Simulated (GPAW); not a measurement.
# Charge redistribution in HfB₂

HfB₂, hexagonal, space group P6/mmm (No. 191), a = 3.147 Å and c = 3.496 Å. Plotted is the PBE density from GPAW (a 550 eV cutoff and 9 × 9 × 7 k-points) minus the superposed densities of free spherical atoms, in a plane that holds the shortest B–B distance. The geometry is the one relaxed with PBE. Red marks more electrons than in the free atoms, blue fewer; grey discs hide the 0.65 Å about each nucleus in or near the plane.

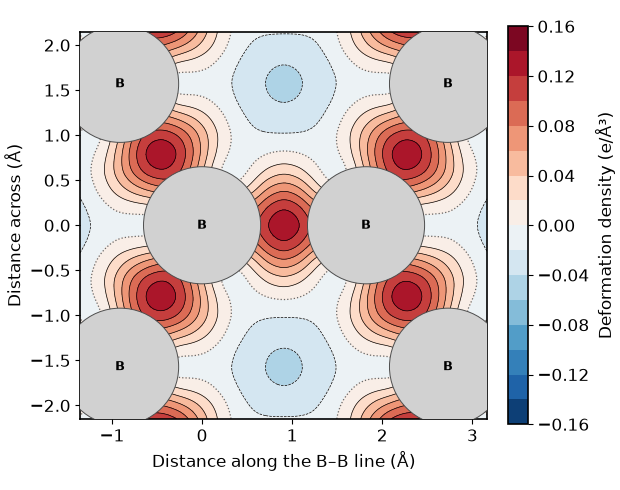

The two atoms are 1.82 Å apart, and the deformation density between them is highest about halfway, at 0.144 e/Å³. This pile-up between the nuclei is the sign of a covalent bond. Counted over the region closer to an atom than to any other, the charges are B −0.20 e and Hf +0.39 e (positive where electrons were lost).

Values given without a source come from calculations.

The run (GPAW, SCF and density, PBE, HfB2, 3 atoms, k-mesh 9×9×7, cutoff 550 eV) took 7.7 s on 4 MPI ranks of Arm Neoverse V1, shared host.
